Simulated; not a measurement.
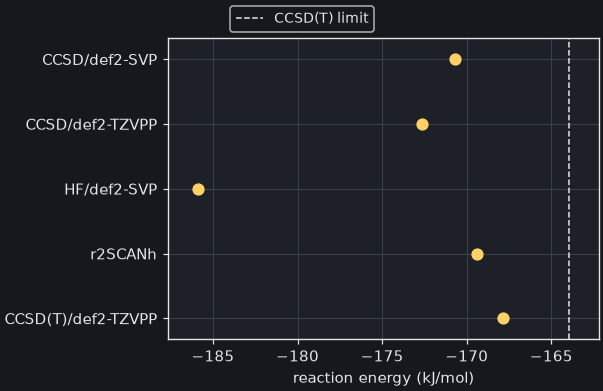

Electronic reaction energy of Si₂H₅O₂F (O[Si](O)(F)[SiH3]) + HF (F) → SiH₂O₂F₂ (O[Si](O)(F)F) + SiH₄ ([SiH4]) (SMILES in brackets) at several levels (functionals in def2-TZVPP unless a basis is named), isolated molecules at PBE0-D4 triple-zeta geometries, minima by their frequencies, no zero-point or thermal terms. The line is frozen-core CCSD(T) at the basis limit (MP2 extrapolated from triple and quadruple zeta, plus CCSD(T) less MP2 in a smaller set). The distance of CCSD/def2-SVP, CCSD/def2-TZVPP, HF/def2-SVP and CCSD(T)/def2-TZVPP to the limit includes basis error.

What do zero-point energy and temperature add?

Answer. Zero-point change −0.6 kJ/mol; at 298.15 K and 1 bar the CCSD(T) limit plus thermal terms gives an enthalpy of reaction of −167.9 and a free energy of −163.1 kJ/mol (harmonic PBE0-D4 modes, ideal gas).

What range do the values span, the line included?

Answer. From −185.9 kJ/mol (HF/def2-SVP) to −163.9 kJ/mol (CCSD(T) limit).
